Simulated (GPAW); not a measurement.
# Screening of a field by 1T-MgI2 monolayer, part 2 of 2

Wanted: the out-of-plane polarisability of 1T-MgI2 monolayer.

GPAW 26.7.0; GPAW, PAW setups; layer in a repeated cell with vacuum, relaxation of atoms and in-plane cell (the session's first sound run).

So far. Step 8 (Field on): The dipole is now 0.0438 e Å, against 7.0e-4 in the run without a field.

## 9. Field on

Level of this step: GPAW, PAW setups; slab in vacuum (GPAW).

Input file run.py:

```python
import json
import numpy as np
from ase import Atoms
from gpaw import GPAW, PW
from gpaw.external import ConstantElectricField

slab = Atoms(
    ['I', 'Mg', 'I'],
    positions=[
        [2.10196, 1.21357, 7.00000],
        [-0.00000, 0.00000, 8.67432],
        [0.00000, 2.42714, 10.34865]],
    cell=[[4.20393, -0.0, 0.0], [-2.10196, 3.64071, 0.0], [0.0, 0.0, 17.3486]],
    pbc=[True, True, False])

slab.calc = GPAW(mode=PW(400), xc='PBE', kpts={'size': (9, 9, 1), 'gamma': True},
                 occupations={'name': 'fermi-dirac', 'width': 0.05}, nbands='200%',
                 convergence={'density': 1e-05}, maxiter=200,
                 poissonsolver={'dipolelayer': 'xy'},
                 external=ConstantElectricField(0.2, [0, 0, 1]),
                 symmetry={'tolerance': 1e-3}, txt='slab.txt')
result = {}
energy = slab.get_potential_energy()
fermi = slab.calc.get_fermi_level()
v = slab.calc.get_electrostatic_potential().mean((0, 1)) - fermi
n = slab.calc.get_pseudo_density().mean((0, 1))
L = slab.cell[2, 2]
z = np.arange(len(v)) * L / len(v)
low, high = slab.positions[:, 2].min(), slab.positions[:, 2].max()
below, above = np.interp([low - 4.8, high + 4.8], z, v)
slopes = [np.interp(x, z, np.gradient(v, z)) for x in (low - 4.8, high + 4.8)]
eps = np.array([[slab.calc.get_eigenvalues(k, s) for k in range(len(slab.calc.get_ibz_k_points()))]
                for s in range(slab.calc.get_number_of_spins())]) - fermi
top, bottom = eps[eps < 0].max(), eps[eps > 0].min()
dipole = slab.get_dipole_moment()[2]
print(f'energy {energy:.4f} eV, Fermi level {fermi:.4f} eV, dipole {dipole:.5f} e A')
print(f'potential 4.8 A off the faces, from the Fermi level: lower {below:.4f} eV, upper {above:.4f} eV')
print(f'slope of the potential there: lower {slopes[0]:.5f}, upper {slopes[1]:.5f} eV/A')
print(f'nearest levels on the mesh: {top:.4f} and {bottom:.4f} eV')
print('magnetic moment', round(slab.get_magnetic_moment(), 3))
result.update(energy=energy, fermi=fermi, dipole=dipole, below=below, above=above, slopes=slopes, edges=[top, bottom],
              z=z.tolist(), v=v.tolist(), n=n.tolist(), positions=slab.positions.tolist(),
              forces=slab.get_forces(apply_constraint=False).tolist(), moments=slab.get_magnetic_moments().tolist())
json.dump(result, open('result.json', 'w'))
```

On the command line:

```bash
> OMP_NUM_THREADS=1 OPENBLAS_NUM_THREADS=1 python run.py
```

Output:

```text
energy -7.7773 eV, Fermi level -1.1379 eV, dipole 0.08768 e A
potential 4.8 A off the faces, from the Fermi level: lower 5.0400 eV, upper 4.0034 eV
slope of the potential there: lower -0.00019, upper 0.00011 eV/A
nearest levels on the mesh: -1.9457 and 1.7626 eV
magnetic moment 0.0
```

The job ended after 86 s (1 thread of Arm Neoverse V2, shared host; peak memory 0.29 GiB).

The dipole is now 0.0877 e Å, against 7.0e-4 in the run without a field.

## 10. In a field

run.py, as its differences from that of step 9:

```diff
@@ -19,3 +19,3 @@
                  poissonsolver={'dipolelayer': 'xy'},
-                 external=ConstantElectricField(0.2, [0, 0, 1]),
+                 external=ConstantElectricField(0.3, [0, 0, 1]),
                  symmetry={'tolerance': 1e-3}, txt='slab.txt')
```

Output:

```text
energy -7.7883 eV, Fermi level -1.0811 eV, dipole 0.13156 e A
potential 4.8 A off the faces, from the Fermi level: lower 5.2440 eV, upper 3.6886 eV
slope of the potential there: lower -0.00023, upper 0.00010 eV/A
nearest levels on the mesh: -1.9922 and 1.7019 eV
magnetic moment 0.0
```

Wall time 86 s (1 thread); peak memory 0.29 GiB.

Electrostatic potential energy of an electron (without an applied field's), less the Fermi level, planar mean against z:

```csv
z (Å),"electrostatic potential energy of an electron (without an applied field's), less the Fermi level, planar mean (eV)"
0,4.47
1,5.24
2,5.24
3,5.24
4,5.23
5,5.08
6,2.45
7,-14.2
8,-2.23
9,-3.83
10,-10.5
11,-3.14
12,3.33
13,3.67
14,3.69
15,3.69
16,3.69
17,3.79
```

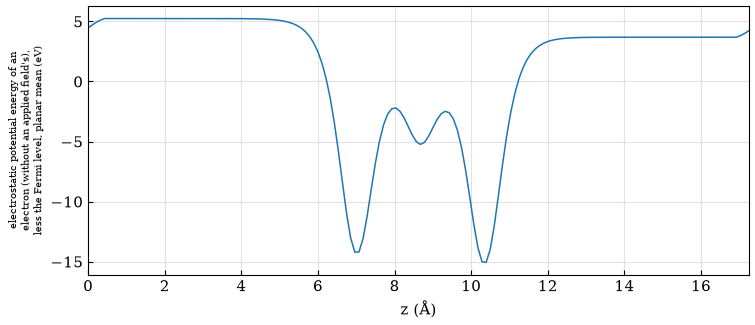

Electrostatic potential energy of an electron (without an applied field's), less the Fermi level, planar mean against z.

The dipole is now 0.132 e Å, against 7.0e-4 in the run without a field.

## 11. The series

The members are put on one axis.

This step: induced dipole against applied field (GPAW 26.7.0).

The dipole along the normal by field:

```csv
field (V/Å),dipole along the normal (e·Å)
-0.200,-0.0877
-0.100,-0.0438
-0.050,-0.0219
0.000,7.0e-4
0.050,0.0219
0.100,0.0438
0.200,0.0877
0.300,0.132
```

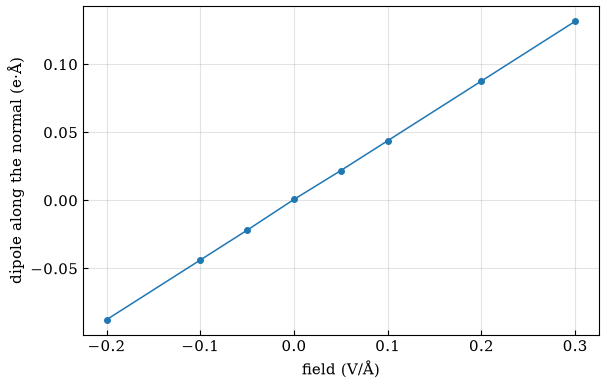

Dipole along the normal, plotted against field.

## 12. Summary of results

| Property | Result |
| --- | --- |
| work function, upper and lower face (Fermi level placed in the gap by the smearing) | 4.229 and 4.235 eV |
| ionisation energy from the upper face (highest filled level on the mesh) | 6.47 eV |
| electron affinity from the upper face (lowest empty Kohn-Sham level on the mesh) | 2.75 eV |
| dipole along the normal | 7.0e-4 e Å, near the numerical noise |
| induced dipole per field | 0.438 e Å per V/Å |
| out-of-plane polarisability per area, α/(ε0 A) | 5.18 Å |

**Reading.** The field induces 0.438 e Å per V/Å, a polarisable thickness α/(ε0 A) of 5.18 Å beside 3.35 Å between the outermost nuclei. A perfect conductor would give the distance between its two image planes; a dielectric of thickness t gives t(1 - 1/ε). The levels nearest the Fermi level on the mesh lie 3.72 eV apart, so the slab is gapped there: the smearing puts the Fermi level inside the gap, and from either face the ionisation energy is the work function plus 2.2 eV. Both are Kohn-Sham levels on the mesh, and semilocal gaps are too small, so the affinity tends to come out too large and the ionisation energy too small. The induced dipole is linear in the field over this range. With elements this heavy, spin-orbit coupling can move band edges by tenths of an eV. The small printed dipole stands for a step of -8.3 meV from the lower to the upper face, and the probes find -6.5 meV; values this small are near the numerical noise of both. The layer's cell and atoms come from the relaxation; spin-orbit coupling and temperature are left out.

[Logs are printed without paths, hosts, clocks, repeated set-up lines and the standing remarks that a program may print on its own settings, such as how far it seeks lower states.]

[Hosts, paths, dates, database ids (printed as entryN), source tags and the programs' standing remarks are cut or masked in the printed files.]
